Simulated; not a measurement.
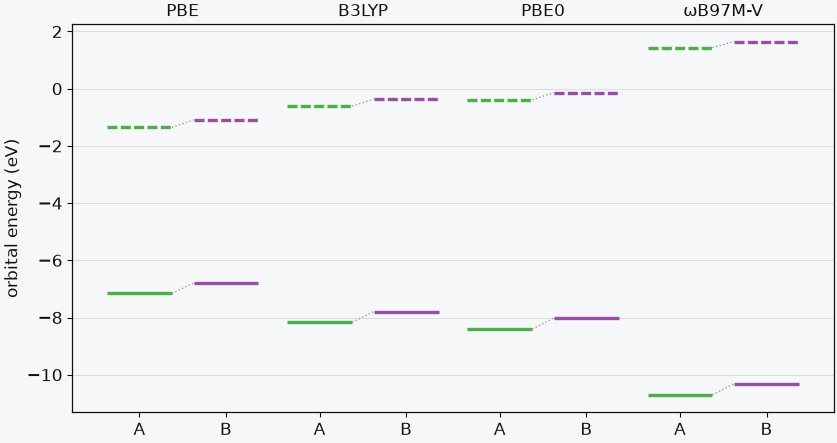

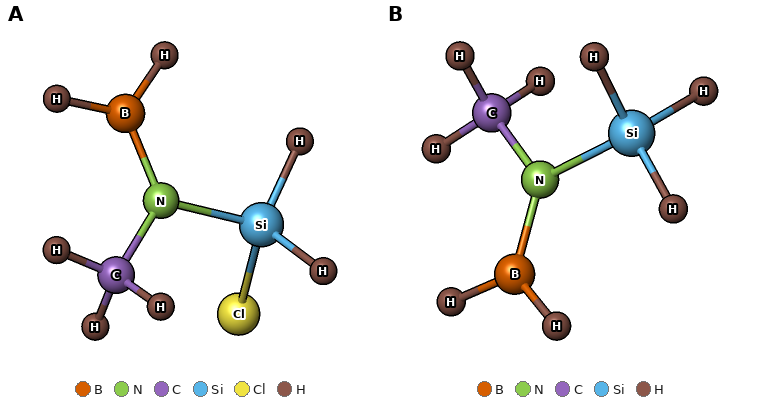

One change: A, CH₇BClNSi (SMILES BN(C)[SiH2]Cl), becomes B, CH₈BNSi (SMILES BN(C)[SiH3]). Cl on Si is replaced by H. HOMO (solid) and LUMO (dashed) computed in def2-TZVPP at PBE0-D4/def2-TZVP geometries, both minima by their frequencies, gas phase. Empty levels above zero depend strongly on the basis.

What does the change do to HOMO and LUMO?

Answer. PBE: the HOMO rises by 0.36 eV, the LUMO rises by 0.26 eV, and the separation goes from 5.80 to 5.70 eV. B3LYP: the HOMO rises by 0.37 eV, the LUMO rises by 0.24 eV, and the separation goes from 7.55 to 7.43 eV. PBE0: the HOMO rises by 0.38 eV, the LUMO rises by 0.25 eV, and the separation goes from 8.01 to 7.88 eV. ωB97M-V: the HOMO rises by 0.39 eV, the LUMO rises by 0.22 eV, and the separation goes from 12.13 to 11.96 eV.

Do the functionals agree on the effect?

Answer. They agree on the direction for both levels; the HOMO shift lies between 0.36 and 0.39 eV and the LUMO shift between 0.22 and 0.26 eV, while the separations themselves differ by up to 6.3 eV between functionals.

Known limits of this run: one conformer of each flexible molecule.
